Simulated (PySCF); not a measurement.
```xyz
17
charge -1, multiplicity 1
C    -1.5091    1.2937   -0.2015
C    -0.4743    0.2899    0.2898
C    -1.0053   -1.1376    0.1462
C     0.8870    0.5274   -0.4064
C     1.9234   -0.5178    0.0065
S     1.5360    2.2003   -0.0958
H    -2.4328    1.2682    0.4042
H    -1.7881    1.0813   -1.2506
H    -1.0429    2.2923   -0.1616
H    -0.2897    0.4984    1.3613
H    -2.0120   -1.2391    0.5895
H    -1.0875   -1.4165   -0.9202
H    -0.3537   -1.8801    0.6325
H     0.6997    0.3872   -1.4964
H     2.0855   -0.4638    1.0972
H     1.6532   -1.5592   -0.2652
H     2.8834   -0.2691   -0.4691
```

Describe the molecule in this file.

The species is C5H11S(-). Its SMILES string is `CC(C)[C@H](C)[S-]`. It has no ring. The point group is C1. Coordination: 5 C tetrahedral.

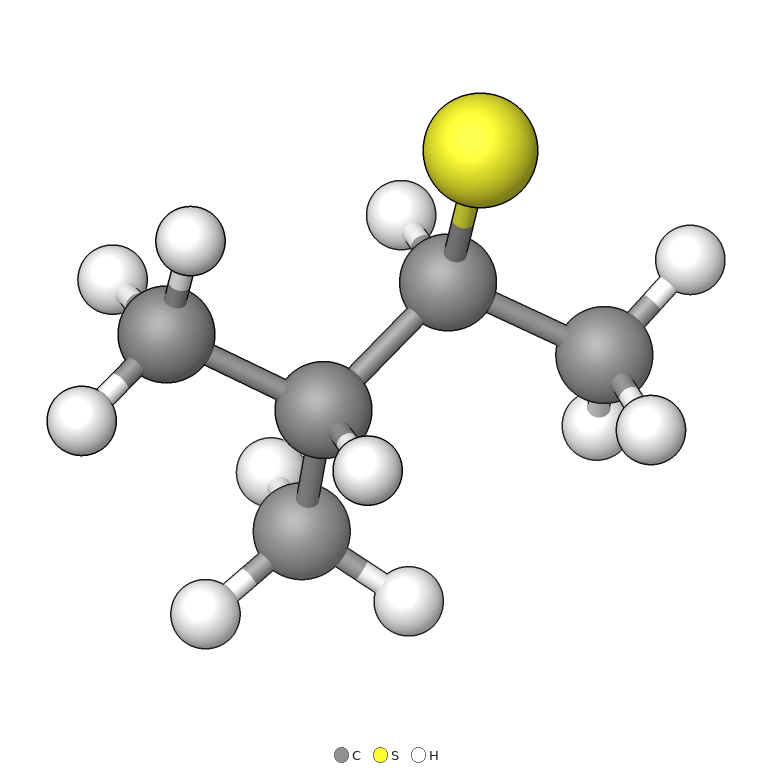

Simulated data, not a measurement (program: PySCF).

The TDDFT CAM-B3LYP/def2-SVPD run behind this (17 atoms in its input) took 2.3 min (wall time) on one thread (processor not recorded).
